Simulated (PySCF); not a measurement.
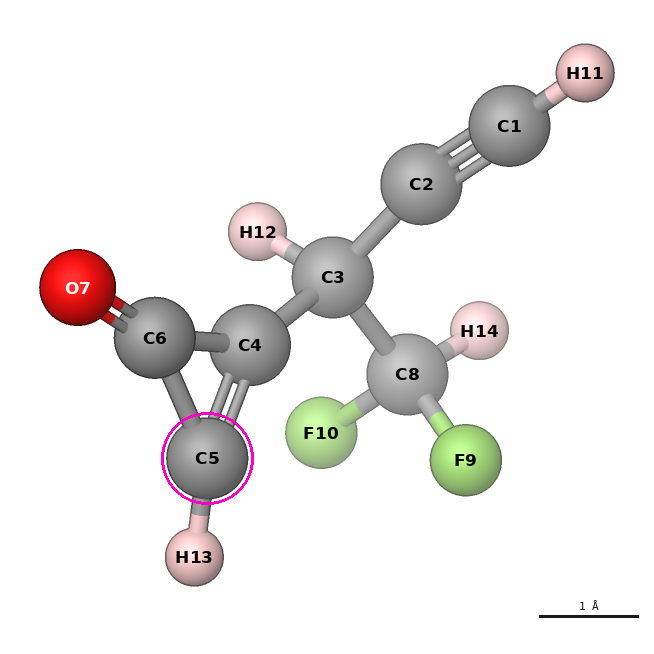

Orthographic view. Depth is shown by fading: the farther an atom, the more it takes the colour of the background. Geometry: a frame of a GFN2-xTB molecular-dynamics simulation, not a minimum.

Q: Which atoms are bonded to the circled atom?

A: The circled atom is C5; it is bonded to C4, C6, H13.

Q: Which atom is nearest the viewer?

A: O7, 2.4 Å in front of the mean position.

Q: Of C8 and H14, which is nearer the viewer?

A: C8; the bond to H14 points away from the viewer, so it looks shorter than its 1.12 Å.

Q: What is the shortest path along bonds from the circled atom to F9?

A: C5–C4–C3–C8–F9, 4 bonds; through space the two are 3.15 Å apart.

Timing: the PBE0/pcSseg-1 NMR shielding run behind this (14 atoms in its input) took 71 s (wall time) on one thread (processor not recorded).
